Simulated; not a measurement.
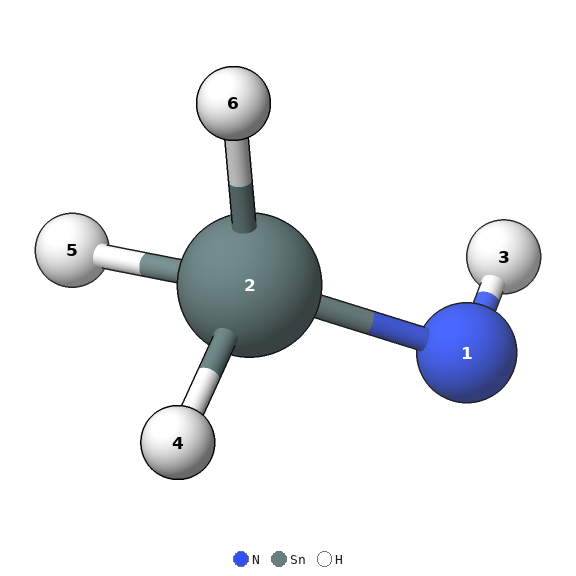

Atoms carry their numbers in the input. State: charge −1, singlet. The computed structure is the end point of a PBE0-D4/def2-TZVPD optimisation. No frequency run is at hand to confirm it as a minimum.

Give these bond angles: Sn2–N1–H3, N1–Sn2–H4, N1–Sn2–H5, H4–Sn2–H5, H5–Sn2–H6.

| angle | degrees |
| --- | --- |
| Sn2–N1–H3 | 106.5 |
| N1–Sn2–H4 | 109.3 |
| N1–Sn2–H5 | 120.8 |
| H4–Sn2–H5 | 102.1 |
| H5–Sn2–H6 | 98.8 |

The PBE0-D4/def2-TZVPD run behind this (6 atoms in its input) took 12 s of wall time on 2 threads of Arm Neoverse V2. The host was shared, so the time is rough. The program was a development build.
